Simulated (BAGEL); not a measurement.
# CH5BS+ (SMILES B[S+]C) at UHF/STO-3G (density fitting with qzvpp-jkfit)

Aim: the vertical electron affinity of CH5BS+ at UHF/STO-3G (density fitting with qzvpp-jkfit), from 2 runs. 

Program for the calculation: BAGEL 1.2.2.

5 further runs of the same task are left out: 3 that didn't finish, 2 set aside as unsound or not needed.

### 1 The system as given

CH5BS+: 8 atoms, total charge +1, spin state doublet. As SMILES, `B[S+]C`. The coordinates come from a GFN2-xTB relaxation.

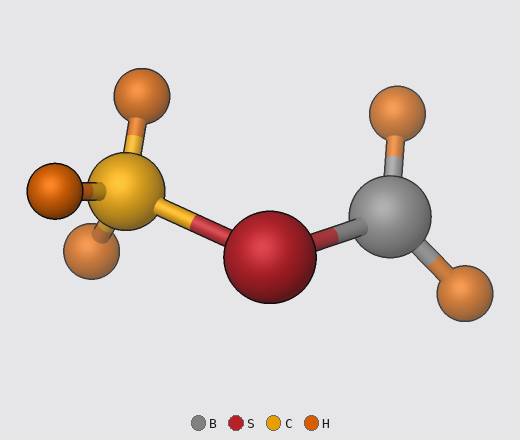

The structure, seen from a chosen angle (boron grey, sulfur red, carbon amber, hydrogen orange).

### 2 The energy at UHF/STO-3G (density fitting with qzvpp-jkfit)

job.json reads:

```json
{ "bagel" : [

{
  "title" : "molecule",
  "basis" : "sto-3g",
  "df_basis" : "qzvpp-jkfit",
  "angstrom" : true,
  "geometry" : [
    { "atom" : "B", "xyz" : [      -0.979500,       0.821120,      -0.940280 ] },
    { "atom" : "S", "xyz" : [       0.467310,      -0.214660,      -1.008690 ] },
    { "atom" : "C", "xyz" : [       0.801370,      -0.657040,       0.702660 ] },
    { "atom" : "H", "xyz" : [      -1.825100,       0.655130,      -1.728490 ] },
    { "atom" : "H", "xyz" : [      -1.063330,       1.684820,      -0.160770 ] },
    { "atom" : "H", "xyz" : [       0.687880,       0.204010,       1.358430 ] },
    { "atom" : "H", "xyz" : [       1.809980,      -1.063270,       0.751650 ] },
    { "atom" : "H", "xyz" : [       0.101390,      -1.430120,       1.025490 ] }
  ]
},

{
  "title" : "uhf",
  "charge" : 1,
  "nopen" : 1
},

{
  "title" : "print",
  "file" : "orbitals.molden",
  "orbitals" : true
}

]}
```

Run with:

```sh
$ BAGEL_NUM_THREADS=1 BAGEL job.json > job.out
```

Output:

```text
* using 1 threads per process

  ===============================================================
  ===============================================================

  *** Geometry ***

  { "atom" : "B", "xyz" : [     -1.850987,      1.551692,     -1.776872 ] },
  { "atom" : "S", "xyz" : [      0.883088,     -0.405649,     -1.906148 ] },
  { "atom" : "C", "xyz" : [      1.514370,     -1.241626,      1.327835 ] },
  { "atom" : "H", "xyz" : [     -3.448939,      1.238016,     -3.266373 ] },
  { "atom" : "H", "xyz" : [     -2.009402,      3.183848,     -0.303811 ] },
  { "atom" : "H", "xyz" : [      1.299905,      0.385523,      2.567061 ] },
  { "atom" : "H", "xyz" : [      3.420366,     -2.009289,      1.420413 ] },
  { "atom" : "H", "xyz" : [      0.191599,     -2.702535,      1.937895 ] },

  Number of auxiliary basis functions:      368

  Since a DF basis is specified, we compute 2- and 3-index integrals:
    o Being stored without compression. Storage requirement is 0.002 GB

  Number of basis functions:       24
  Number of electrons      :       32

    * METHOD: MOLECULE                             0.06

  *** Open-shell HF ***

  === Nuclear Repulsion ===
    94.3873949232

      * DIIS with orbital gradients will be used.

  === UHF iteration (sto-3g) ===
      0       -457.58328757          0.02890244           0.01
      1       -457.64000391          0.00729110           0.01
      2       -457.64459420          0.00245553           0.01
      3       -457.64536077          0.00093469           0.01
      4       -457.64554001          0.00021401           0.01
      5       -457.64557079          0.00006325           0.01
      6       -457.64557789          0.00003226           0.01
      7       -457.64558024          0.00001127           0.01
      8       -457.64558040          0.00000598           0.01
      9       -457.64558043          0.00000367           0.01
     10       -457.64558045          0.00000160           0.01
     11       -457.64558045          0.00000056           0.01
     12       -457.64558045          0.00000018           0.01
     13       -457.64558045          0.00000007           0.01
     14       -457.64558045          0.00000004           0.01
     15       -457.64558045          0.00000002           0.01
     16       -457.64558045          0.00000001           0.01
     17       -457.64558045          0.00000001           0.01
    * SCF iteration converged.

    * S^2 (UHF) is 0.7573

    * Permanent dipole moment:
           (    0.150776,    -0.002509,    -0.175040) a.u.

    * METHOD: UHF                                  0.20

    * METHOD: PRINT                                0.00

  ===============================================================
```

It took 0.66 s on 1 thread of Intel Xeon 6975P-C (Granite Rapids), shared host; peak memory 0.078 GiB.

### 3 Singlet neutral CH5BS, same level

calc.json reads:

```json
{ "bagel" : [

{
  "title" : "molecule",
  "basis" : "sto-3g",
  "df_basis" : "qzvpp-jkfit",
  "angstrom" : true,
  "geometry" : [
    { "atom" : "B", "xyz" : [   -0.979500,    0.821120,   -0.940280 ] },
    { "atom" : "S", "xyz" : [    0.467310,   -0.214660,   -1.008690 ] },
    { "atom" : "C", "xyz" : [    0.801370,   -0.657040,    0.702660 ] },
    { "atom" : "H", "xyz" : [   -1.825100,    0.655130,   -1.728490 ] },
    { "atom" : "H", "xyz" : [   -1.063330,    1.684820,   -0.160770 ] },
    { "atom" : "H", "xyz" : [    0.687880,    0.204010,    1.358430 ] },
    { "atom" : "H", "xyz" : [    1.809980,   -1.063270,    0.751650 ] },
    { "atom" : "H", "xyz" : [    0.101390,   -1.430120,    1.025490 ] }
  ]
},
{ "title" : "hf" },
{ "title" : "print", "file" : "orbitals.molden", "orbitals" : true }

]}
```

Run with:

```sh
$ BAGEL_NUM_THREADS=1 BAGEL calc.json > calc.out
```

Output:

```text
* using 1 threads per process

  ===============================================================
  ===============================================================

  *** Geometry ***

  { "atom" : "B", "xyz" : [     -1.850987,      1.551692,     -1.776872 ] },
  { "atom" : "S", "xyz" : [      0.883088,     -0.405649,     -1.906148 ] },
  { "atom" : "C", "xyz" : [      1.514370,     -1.241626,      1.327835 ] },
  { "atom" : "H", "xyz" : [     -3.448939,      1.238016,     -3.266373 ] },
  { "atom" : "H", "xyz" : [     -2.009402,      3.183848,     -0.303811 ] },
  { "atom" : "H", "xyz" : [      1.299905,      0.385523,      2.567061 ] },
  { "atom" : "H", "xyz" : [      3.420366,     -2.009289,      1.420413 ] },
  { "atom" : "H", "xyz" : [      0.191599,     -2.702535,      1.937895 ] },

  Number of auxiliary basis functions:      368

  Since a DF basis is specified, we compute 2- and 3-index integrals:
    o Being stored without compression. Storage requirement is 0.002 GB

  Number of basis functions:       24
  Number of electrons      :       32

    * METHOD: MOLECULE                             0.10

  *** RHF ***

  === Nuclear Repulsion ===
    94.3873949232

      * DIIS with orbital gradients will be used.

  === RHF iteration (sto-3g) ===
      0       -457.82002125          0.01380582           0.01
      1       -457.86372066          0.00375774           0.01
      2       -457.86694336          0.00097212           0.01
      3       -457.86724423          0.00014721           0.01
      4       -457.86725357          0.00003866           0.01
      5       -457.86725429          0.00000948           0.01
      6       -457.86725433          0.00000362           0.01
      7       -457.86725434          0.00000087           0.01
      8       -457.86725434          0.00000027           0.01
      9       -457.86725434          0.00000008           0.01
     10       -457.86725434          0.00000002           0.01
     11       -457.86725434          0.00000001           0.01
    * SCF iteration converged.

    * Permanent dipole moment:
           (   -0.071915,     0.047041,    -0.393871) a.u.

    * METHOD: HF                                   0.14

    * METHOD: PRINT                                0.00

  ===============================================================
```

It took 0.6 s on 1 thread of Intel Xeon 6975P-C (Granite Rapids), shared host; peak memory 0.078 GiB.

### 4 What came out

At UHF/STO-3G (density fitting with qzvpp-jkfit):

| quantity | value |
| --- | --- |
| doublet CH5BS+: total energy | -457.64558 Eh |
| doublet CH5BS+: ⟨S²⟩ | 0.757 |
| singlet neutral CH5BS: total energy | -457.86725 Eh |
| singlet neutral CH5BS: dipole moment | 1.02 D |
| singlet neutral CH5BS: HOMO energy | -7.15 eV |
| singlet neutral CH5BS: LUMO energy | 6.59 eV |
| singlet neutral CH5BS: HOMO–LUMO gap | 13.74 eV |
| vertical electron affinity (to the singlet neutral) | 6.032 eV |

**Reading.** At fixed nuclei the extra electron is bound by 6.03 eV (139 kcal/mol). In a minimal basis such a difference can be off by several eV, whatever the method.
